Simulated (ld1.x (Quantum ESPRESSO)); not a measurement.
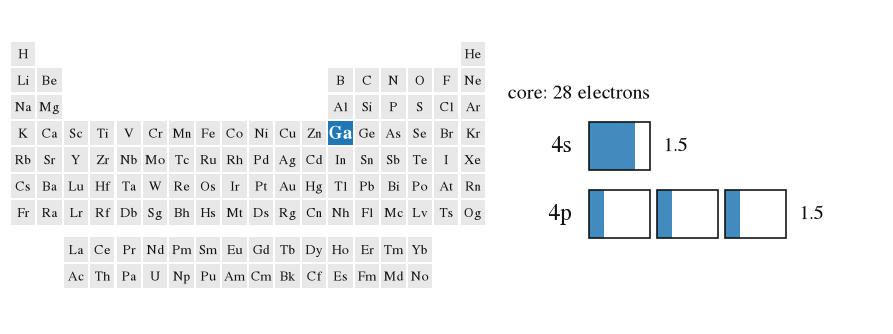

Left, the place of gallium in the periodic table; right, the valence shells of the reference configuration: a box for each of the 2l + 1 orbitals, shaded by the share of the shell that is filled, with the electron count at the right.

**Run report: Ga, pseudopotential generation (part 1 of 2)**

Gallium (Ga, Z = 31), core [Ar] 3d10, reference valence 4s1.5 4p1.5, valence charge 3. Computed at this level: ultrasoft potential, PBE, scalar-relativistic, made with ld1.x (Quantum ESPRESSO) 7.5.

## Input file
```
 &input
   title='Ga', zed=31., rel=1, dft='PBE', iswitch=3,
   config='[Ar] 3d10 4s1.5 4p1.5',
   nld=2, rlderiv=2.90, eminld=-3.0, emaxld=5.0, deld=0.02
 /
 &inputp
   pseudotype=3, tm=.true., lloc=-1, rcloc=2.30,
   nlcc=.false.,
   file_pseudopw='Ga.UPF', file_wfcaegen='ae.wfc', file_wfcncgen='nc.wfc', file_beta='beta', file_chi='chi', file_wfcusgen='us.wfc'
 /
4
4S  1  0   1.50   0.00  2.04  2.60  0.0
4S  1  0   0.00   2.25  2.04  2.60  0.0
4P  2  1   1.50   0.00  2.54  2.66  0.0
4P  2  1   0.00   3.90  2.54  2.66  0.0
 &test
   configts(1)='4s1.5 4p1.5'
 /
```

## Input of the test run
```
 &input
   title='Ga', zed=31., rel=1, dft='PBE', iswitch=2,
   config='[Ar] 3d10 4s1.5 4p1.5'
 /
 &test
   file_pseudo='Ga.UPF', nconf=8,
   configts(1)='4s1.5 4p1.5',
   configts(2)='4s2 4p1',
   configts(3)='4s2 4p0',
   configts(4)='4s1 4p0',
   configts(5)='4s1 4p2',
   configts(6)='4s2 4p0.5',
   configts(7)='4s2 4p1.3',
   configts(8)='4s1 4p1'
 /
```

Command:
```bash
ld1.x < Ga.in > Ga.out
```

## Output
```
     Program LD1 v.7.5
     --------------------------- All-electron run ----------------------------

     Ga
     scalar relativistic calculation

     atomic number is 31.00
     dft =PBE   lsd =0 sic =0 latt =0  beta=0.20 tr2=1.0E-14
     Exchange-correlation= PBE
                           (   1   4   3   4   0   0   0)
     mesh =1205 r(mesh) = 101.09016 a.u. xmin = -7.00 dx = 0.01250
     1 Ry =  13.60569312 eV, c = 137.03599908

     n l     nl                  e(Ry)          e(Ha)          e(eV)
     1 0     1S 1( 2.00)      -751.9623      -375.9811    -10230.9678
     2 0     2S 1( 2.00)       -92.8495       -46.4248     -1263.2818
     2 1     2P 1( 6.00)       -80.8335       -40.4167     -1099.7953
     3 0     3S 1( 2.00)       -10.9603        -5.4801      -149.1218
     3 1     3P 1( 6.00)        -7.3392        -3.6696       -99.8548
     3 2     3D 1(10.00)        -1.4790        -0.7395       -20.1234
     4 0     4S 1( 1.50)        -0.6997        -0.3499        -9.5201
     4 1     4P 1( 1.50)        -0.2189        -0.1095        -2.9788

     final scf error:  7.3E-15 reached in  29 iterations

     Etot =   -3887.641863 Ry,   -1943.820931 Ha,  -52894.062155 eV

     Ekin =    3953.732871 Ry,    1976.866436 Ha,   53793.276136 eV
     Encl =   -9366.674892 Ry,   -4683.337446 Ha, -127440.104162 eV
     Eh   =    1676.175873 Ry,     838.087936 Ha,   22805.534542 eV
     Exc  =    -150.875714 Ry,     -75.437857 Ha,   -2052.768670 eV

     normalization and overlap integrals

     s(1S/1S) =  1.000000  <r> =   0.0486  <r2> =    0.0032  r(max) =   0.0319
     s(2S/2S) =  1.000000  <r> =   0.2178  <r2> =    0.0560  r(max) =   0.1833
     s(2P/2P) =  1.000000  <r> =   0.1907  <r2> =    0.0446  r(max) =   0.1464
     s(3S/3S) =  1.000000  <r> =   0.6518  <r2> =    0.4906  r(max) =   0.5647
     s(3P/3P) =  1.000000  <r> =   0.6791  <r2> =    0.5441  r(max) =   0.5647
     s(3D/3D) =  1.000000  <r> =   0.8085  <r2> =    0.8566  r(max) =   0.5305
     s(4S/4S) =  1.000000  <r> =   2.3164  <r2> =    6.2373  r(max) =   1.8748
     s(4P/4P) =  1.000000  <r> =   3.3081  <r2> =   13.1771  r(max) =   2.4993

     ------------------------ End of All-electron run ------------------------

     --------------------- Generating US pseudopotential ---------------------

      Generating local potential from pseudized AE potential:
      Matching radius rcloc =   2.3000

      Local pseudo, rcloc= 2.319 Estimated cut-off energy=     4.50 Ry

      Wfc   4S  rcut= 2.046  Using Troullier-Martins method
      Wfc-us  4S rcutus= 2.627  Estimated cut-off energy=     7.06 Ry
     Message from routine find_coeff:
     giving up minimization, the error is still 0.1425E+03

      Wfc   4S  rcut= 2.046  Using Troullier-Martins method
      Wfc-us  4S rcutus= 2.627  Estimated cut-off energy=    16.24 Ry

      Wfc   4P  rcut= 2.563  Using Troullier-Martins method
      Wfc-us  4P rcutus= 2.627  Estimated cut-off energy=    10.92 Ry

      Wfc   4P  rcut= 2.563  Using Troullier-Martins method
      Wfc-us  4P rcutus= 2.627  Estimated cut-off energy=    24.14 Ry

     ------------------- End of pseudopotential generation -------------------

     --------------------------- All-electron run ----------------------------

     Ga
     scalar relativistic calculation

     atomic number is 31.00
     dft =PBE   lsd =0 sic =0 latt =0  beta=0.20 tr2=1.0E-14
     Exchange-correlation= PBE
                           (   1   4   3   4   0   0   0)
     mesh =1205 r(mesh) = 101.09016 a.u. xmin = -7.00 dx = 0.01250
     1 Ry =  13.60569312 eV, c = 137.03599908

     n l     nl                  e(Ry)          e(Ha)          e(eV)
     1 0     1S 1( 2.00)      -751.9623      -375.9811    -10230.9678
     2 0     2S 1( 2.00)       -92.8495       -46.4248     -1263.2818
     2 1     2P 1( 6.00)       -80.8335       -40.4167     -1099.7953
     3 0     3S 1( 2.00)       -10.9603        -5.4801      -149.1218
     3 1     3P 1( 6.00)        -7.3392        -3.6696       -99.8548
     3 2     3D 1(10.00)        -1.4790        -0.7395       -20.1234
     4 0     4S 1( 1.50)        -0.6997        -0.3499        -9.5201
     4 1     4P 1( 1.50)        -0.2189        -0.1095        -2.9788

     final scf error:  7.3E-15 reached in  29 iterations

     Etot =   -3887.641863 Ry,   -1943.820931 Ha,  -52894.062155 eV

     Ekin =    3953.732871 Ry,    1976.866436 Ha,   53793.276136 eV
     Encl =   -9366.674892 Ry,   -4683.337446 Ha, -127440.104162 eV
     Eh   =    1676.175873 Ry,     838.087936 Ha,   22805.534542 eV
     Exc  =    -150.875714 Ry,     -75.437857 Ha,   -2052.768670 eV

     normalization and overlap integrals

     s(1S/1S) =  1.000000  <r> =   0.0486  <r2> =    0.0032  r(max) =   0.0319
     s(2S/2S) =  1.000000  <r> =   0.2178  <r2> =    0.0560  r(max) =   0.1833
     s(2P/2P) =  1.000000  <r> =   0.1907  <r2> =    0.0446  r(max) =   0.1464
     s(3S/3S) =  1.000000  <r> =   0.6518  <r2> =    0.4906  r(max) =   0.5647
     s(3P/3P) =  1.000000  <r> =   0.6791  <r2> =    0.5441  r(max) =   0.5647
     s(3D/3D) =  1.000000  <r> =   0.8085  <r2> =    0.8566  r(max) =   0.5305
     s(4S/4S) =  1.000000  <r> =   2.3164  <r2> =    6.2373  r(max) =   1.8748
     s(4P/4P) =  1.000000  <r> =   3.3081  <r2> =   13.1771  r(max) =   2.4993

     ------------------------ End of All-electron run ------------------------

     Computing logarithmic derivative in   2.88574
     Computing logarithmic derivative in   2.88574
     Computing the partial wave expansion
     R is outside the sphere for l=    0 j= 0.00
     R is outside the sphere for l=    0 j= 0.00
     R is outside the sphere for l=    1 j= 0.00
     R is outside the sphere for l=    1 j= 0.00

     ---------------------- Testing the pseudopotential ----------------------

     Ga
     scalar relativistic calculation

     atomic number is 31.00   valence charge is  3.00
     dft =PBE   lsd =0 sic =0 latt =0  beta=0.20 tr2=1.0E-14
     mesh =1205 r(mesh) = 101.09016 xmin = -7.00 dx = 0.01250

     n l     nl             e AE (Ry)        e PS (Ry)    De AE-PS (Ry)
     1 0     4S   1( 1.50)       -0.69971       -0.69972        0.00000
     2 1     4P   1( 1.50)       -0.21894       -0.21894        0.00000

     eps = 7.8E-15  iter =  4

     Etot =   -3887.641863 Ry,   -1943.820931 Ha,  -52894.062155 eV
     Etotps =    -3.956687 Ry,      -1.978344 Ha,     -53.833475 eV

     Ekin =       1.844843 Ry,       0.922422 Ha,      25.100373 eV
     Encl =      -7.784619 Ry,      -3.892309 Ha,    -105.915134 eV
     Ehrt =       2.930244 Ry,       1.465122 Ha,      39.868007 eV
     Ecxc =      -1.215934 Ry,      -0.607967 Ha,     -16.543621 eV
     Epseu=       0.268777 Ry,       0.134389 Ha,       3.656899 eV

     ---------------------- End of pseudopotential test ----------------------
```

## Output of the test run (extracts)
```
     ---------------------- Testing the pseudopotential ----------------------

     Ga
     scalar relativistic calculation

     atomic number is 31.00   valence charge is  3.00
     dft =PBE   lsd =0 sic =0 latt =0  beta=0.20 tr2=1.0E-14
     mesh =1205 r(mesh) = 101.09016 xmin = -7.00 dx = 0.01250

     n l     nl             e AE (Ry)        e PS (Ry)    De AE-PS (Ry)
     1 0     4S   1( 1.50)       -0.69971       -0.69972        0.00000
     2 1     4P   1( 1.50)       -0.21894       -0.21894        0.00000

     eps = 7.7E-15  iter =  4

     Etot =   -3887.641863 Ry,   -1943.820931 Ha,  -52894.062155 eV
     Etotps =    -3.956687 Ry,      -1.978344 Ha,     -53.833475 eV

     Ekin =       1.844843 Ry,       0.922422 Ha,      25.100373 eV
     Encl =      -7.784619 Ry,      -3.892309 Ha,    -105.915134 eV
     Ehrt =       2.930244 Ry,       1.465122 Ha,      39.868007 eV
     Ecxc =      -1.215934 Ry,      -0.607967 Ha,     -16.543621 eV
     Epseu=       0.268777 Ry,       0.134389 Ha,       3.656899 eV

     ---------------------- End of pseudopotential test ----------------------

     ---------------------- Testing the pseudopotential ----------------------

     Ga
     scalar relativistic calculation

     atomic number is 31.00   valence charge is  3.00
     dft =PBE   lsd =0 sic =0 latt =0  beta=0.20 tr2=1.0E-14
     mesh =1205 r(mesh) = 101.09016 xmin = -7.00 dx = 0.01250

     n l     nl             e AE (Ry)        e PS (Ry)    De AE-PS (Ry)
     1 0     4S   1( 2.00)       -0.65769       -0.65722       -0.00047
     2 1     4P   1( 1.00)       -0.18956       -0.18826       -0.00130

     eps = 7.8E-15  iter = 72

     Etot =   -3887.879138 Ry,   -1943.939569 Ha,  -52897.290452 eV
     Etotps =    -4.194234 Ry,      -2.097117 Ha,     -57.065462 eV
     dEtot_ae =      -0.237276 Ry
     dEtot_ps =      -0.237547 Ry,   Delta E=       0.000271 Ry

     Ekin =       1.756313 Ry,       0.878157 Ha,      23.895860 eV
     Encl =      -8.087901 Ry,      -4.043951 Ha,    -110.041504 eV
     Ehrt =       3.057337 Ry,       1.528668 Ha,      41.597185 eV
     Ecxc =      -1.267168 Ry,      -0.633584 Ha,     -17.240694 eV
     Epseu=       0.347185 Ry,       0.173592 Ha,       4.723691 eV

     ---------------------- End of pseudopotential test ----------------------

     ---------------------- Testing the pseudopotential ----------------------

     Ga
     scalar relativistic calculation

     atomic number is 31.00   valence charge is  3.00
     dft =PBE   lsd =0 sic =0 latt =0  beta=0.20 tr2=1.0E-14
     mesh =1205 r(mesh) = 101.09016 xmin = -7.00 dx = 0.01250

     n l     nl             e AE (Ry)        e PS (Ry)    De AE-PS (Ry)
     1 0     4S   1( 2.00)       -1.20034       -1.20486        0.00452
     2 1     4P   1( 0.00)       -0.66647       -0.66601       -0.00047

     eps = 8.8E-15  iter = 24

     Etot =   -3887.461073 Ry,   -1943.730537 Ha,  -52891.602393 eV
     Etotps =    -3.776929 Ry,      -1.888465 Ha,     -51.387741 eV
     dEtot_ae =       0.180789 Ry
     dEtot_ps =       0.179758 Ry,   Delta E=       0.001031 Ry

     Ekin =       1.360333 Ry,       0.680166 Ha,      18.508270 eV
     Encl =      -6.159953 Ry,      -3.079977 Ha,     -83.810431 eV
     Ehrt =       1.624124 Ry,       0.812062 Ha,      22.097330 eV
     Ecxc =      -0.898296 Ry,      -0.449148 Ha,     -12.221943 eV
     Epseu=       0.296863 Ry,       0.148432 Ha,       4.039031 eV

     ---------------------- End of pseudopotential test ----------------------

     ---------------------- Testing the pseudopotential ----------------------

     Ga
     scalar relativistic calculation

     atomic number is 31.00   valence charge is  3.00
     dft =PBE   lsd =0 sic =0 latt =0  beta=0.20 tr2=1.0E-14
     mesh =1205 r(mesh) = 101.09016 xmin = -7.00 dx = 0.01250

     n l     nl             e AE (Ry)        e PS (Ry)    De AE-PS (Ry)
     1 0     4S   1( 1.00)       -1.91606       -1.90638       -0.00968  !
     2 1     4P   1( 0.00)       -1.30377       -1.29220       -0.01157  !

     eps = 7.8E-15  iter = 64

     Etot =   -3885.908206 Ry,   -1942.954103 Ha,  -52870.474558 eV
     Etotps =    -2.222169 Ry,      -1.111084 Ha,     -30.234149 eV
     dEtot_ae =       1.733656 Ry
     dEtot_ps =       1.734518 Ry,   Delta E=      -0.000862 Ry

     Ekin =       0.822478 Ry,       0.411239 Ha,      11.190377 eV
     Encl =      -3.187157 Ry,      -1.593579 Ha,     -43.363486 eV
     Ehrt =       0.425288 Ry,       0.212644 Ha,       5.786341 eV
     Ecxc =      -0.387703 Ry,      -0.193851 Ha,      -5.274966 eV
     Epseu=       0.104926 Ry,       0.052463 Ha,       1.427586 eV

     ---------------------- End of pseudopotential test ----------------------

     ---------------------- Testing the pseudopotential ----------------------

     Ga
     scalar relativistic calculation

     atomic number is 31.00   valence charge is  3.00
     dft =PBE   lsd =0 sic =0 latt =0  beta=0.20 tr2=1.0E-14
     mesh =1205 r(mesh) = 101.09016 xmin = -7.00 dx = 0.01250

     n l     nl             e AE (Ry)        e PS (Ry)    De AE-PS (Ry)
     1 0     4S   1( 1.00)       -0.73819       -0.73756       -0.00063
     2 1     4P   1( 2.00)       -0.24611       -0.24686        0.00076

     eps = 6.7E-03  iter =201

     Etot =   -3887.398627 Ry,   -1943.699314 Ha,  -52890.752772 eV
     Etotps =    -3.713479 Ry,      -1.856740 Ha,     -50.524456 eV
     dEtot_ae =       0.243235 Ry
     dEtot_ps =       0.243208 Ry,   Delta E=       0.000027 Ry

     Ekin =       1.926231 Ry,       0.963115 Ha,      26.207704 eV
     Encl =      -7.494936 Ry,      -3.747468 Ha,    -101.973797 eV
     Ehrt =       2.822019 Ry,       1.411010 Ha,      38.395527 eV
     Ecxc =      -1.173486 Ry,      -0.586743 Ha,     -15.966087 eV
     Epseu=       0.206693 Ry,       0.103346 Ha,       2.812197 eV

     ---------------------- End of pseudopotential test ----------------------

     ---------------------- Testing the pseudopotential ----------------------

     Ga
     scalar relativistic calculation

     atomic number is 31.00   valence charge is  3.00
     dft =PBE   lsd =0 sic =0 latt =0  beta=0.20 tr2=1.0E-14
     mesh =1205 r(mesh) = 101.09016 xmin = -7.00 dx = 0.01250

     n l     nl             e AE (Ry)        e PS (Ry)    De AE-PS (Ry)
     1 0     4S   1( 2.00)       -0.91338       -0.91525        0.00186
     2 1     4P   1( 0.50)       -0.41320       -0.41240       -0.00080

     eps = 1.0E-14  iter = 61

     Etot =   -3887.729917 Ry,   -1943.864958 Ha,  -52895.260192 eV
     Etotps =    -4.045549 Ry,      -2.022774 Ha,     -55.042494 eV
     dEtot_ae =      -0.088054 Ry
     dEtot_ps =      -0.088861 Ry,   Delta E=       0.000807 Ry

     Ekin =       1.596987 Ry,       0.798494 Ha,      21.728118 eV
     Encl =      -7.202875 Ry,      -3.601438 Ha,     -98.000110 eV
     Ehrt =       2.323595 Ry,       1.161797 Ha,      31.614120 eV
     Ecxc =      -1.095179 Ry,      -0.547590 Ha,     -14.900673 eV
     Epseu=       0.331924 Ry,       0.165962 Ha,       4.516050 eV

     ---------------------- End of pseudopotential test ----------------------
```

(Continued in part 2.) Outcome of the run: generated, but the overlap operator is not positive, so unusable; the Bessel test doesn't meet the 4p level.

Cost: the calculation behind this needed 3.5 s of wall time on one thread (processor not recorded).
